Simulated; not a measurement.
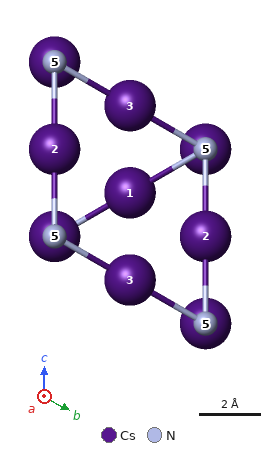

A crystal of Cs4N (a generated structure, set up in Im-3m) (coarse preliminary run), before the relaxation. Style: ball-and-stick. Shown: the cell of the calculation, along the a axis.

Computed with an electronic-structure code, DFT PBE, scalar-relativistic, plane waves, PAW.

The input:
```yaml
crystal:
  lattice:
    - [-3.54571881, 3.54571881, 3.54571881]
    - [3.54571881, -3.54571881, 3.54571881]
    - [3.54571881, 3.54571881, -3.54571881]
  atoms:
    - { symbol: Cs, position: [0.5, 0.5, 0.5] }
    - { symbol: Cs, position: [0.0, 0.0, 0.5] }
    - { symbol: Cs, position: [0.0, 0.5, 0.0] }
    - { symbol: Cs, position: [0.5, 0.0, 0.0] }
    - { symbol: "N", position: [0.0, 0.0, 0.0] }
basis:
  ecutwfc: 420
kpoints:
  mp_grid: { grid: [4, 4, 4] }
hamiltonian:
  xc: pbe
scf:
  occupations: { method: gaussian, width: 0.1 }
  lower_state_search: "off"
output:
  forces: true
  stress: true
  eigenvalues: true
relax:
  adjacent_minimum: "off"
  f_tol: 0.04
  max_steps: 70
  cell: { stress_tol: 0.4 }
```

Command:
```bash
dft run input.yaml --threads 1 --pin off --max-ram 2560MiB --backend cpu --events-out ev --progress --plain --runs-dir out
```

What does the optimiser find from here?

The atoms keep their places relative to the cell (all moves are under 0.005 Å). Cell: a = b = c 6.141 → 6.786 Å (+10.5 %). Volume +34.9 %. Near-neighbour distances that change, for instance: Cs1–Cs2 3.546 → 3.918 Å, Cs1–N5 3.071 → 3.393 Å. The space group stays Im-3m (No. 229). After 3 accepted moves (4 points after the start) the energy has fallen by 0.573 eV per cell of the calculation. All forces vanish by symmetry, so only the cell relaxes. Pressure: 3.79 GPa at the start and 0.37 GPa at the end. The SCF was repeated once at an unchanged geometry on a basis and grid sized afresh for the cell, which shifted the energy by 69.9 meV per cell of the calculation at most.

The structure at the end:

```xyz
5
Lattice="-3.9177 3.9177 3.9177 3.9177 -3.9177 3.9177 3.9177 3.9177 -3.9177" Properties=species:S:1:pos:R:3 pbc="T T T"
Cs    1.9588    1.9588    1.9588
Cs    1.9588    1.9588    5.8765
Cs    1.9588    5.8765    1.9588
Cs    5.8765    1.9588    1.9588
N     3.9177    3.9177    3.9177
```

After the run, drawn alike:

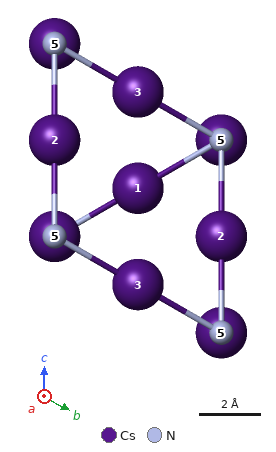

Time and hardware: the PBE cell relaxation behind this (5 atoms in its input) took 38 s of wall time on one thread of Intel Xeon at 2.5 GHz (Skylake/Cascade Lake), with a peak memory of 0.48 GiB. The host was shared, so the time is rough. The program was a development build.
